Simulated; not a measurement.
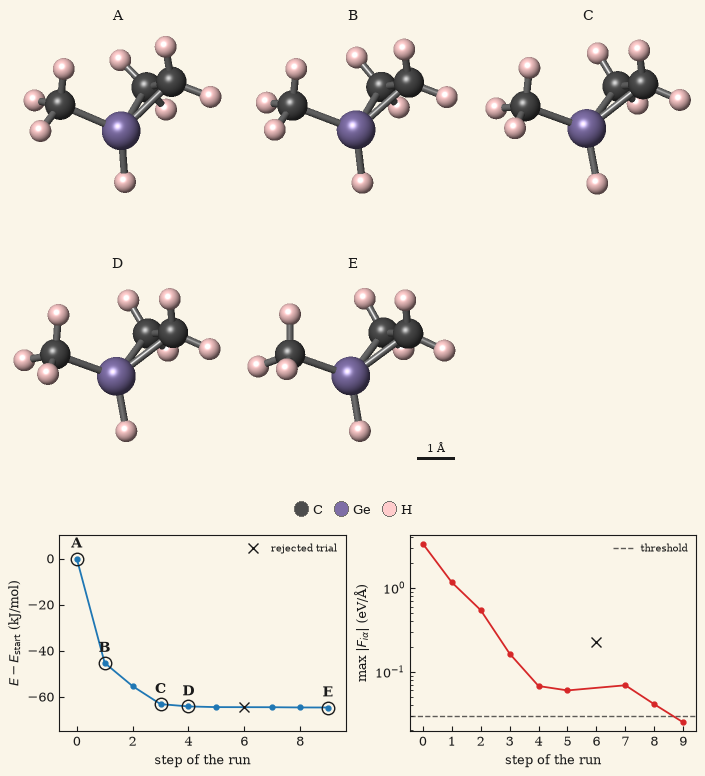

Frames of a relaxation of C3H8Ge (coarse preliminary run), marked on the history of the run. Style: ball-and-stick. Shown at a tilt.

The start comes from a force field.

The calculation used an electronic-structure code, RKS PBE-D4/def2-SVP. Set-up: force threshold 0.03 eV/Å; at most 200 steps.

Q: Describe the path.

A: The energy falls by 64.6 kJ/mol in 8 accepted moves (9 points after the start). The largest force component goes from 3.4 to 0.025 eV/Å. The line search rejected the trial step at point 6 of the run, counted from 0. The largest move after the best rigid fit is that of an H atom, 0.67 Å. By element the largest moves are H 0.67 Å, Ge 0.33 Å, C 0.15 Å. Some distances before and after: C–C 1.393 → 1.538 Å, C–H 1.176 → 1.108 Å, C–Ge 1.894 → 1.958 Å, C–Ge 2.015 → 1.963 Å. Among the angles between lasting bonds that change: C–Ge–C 106.1° → 119.0°, C–Ge–H 105.9° → 117.2°, H–C–H 120.8° → 112.5°. From step 0 to 1: an H atom moves most (0.15 Å), energy −45.3 kJ/mol. From step 1 to 3: Ge and H atoms move most (0.26 Å), energy −17.9 kJ/mol. From step 3 to 4: an H atom moves most (0.14 Å), energy −1.00 kJ/mol. From step 4 to 9: an H atom moves most (0.19 Å), energy −0.47 kJ/mol.

The run behind this (12 atoms in its input) took 11 s (wall time) on 4 threads of Arm Neoverse V2. Launch command: `dft run in.yaml --threads 4 --pin off --events-out ev --progress --plain --max-ram 10444MiB`. The host was shared with other jobs. The program was a development build.
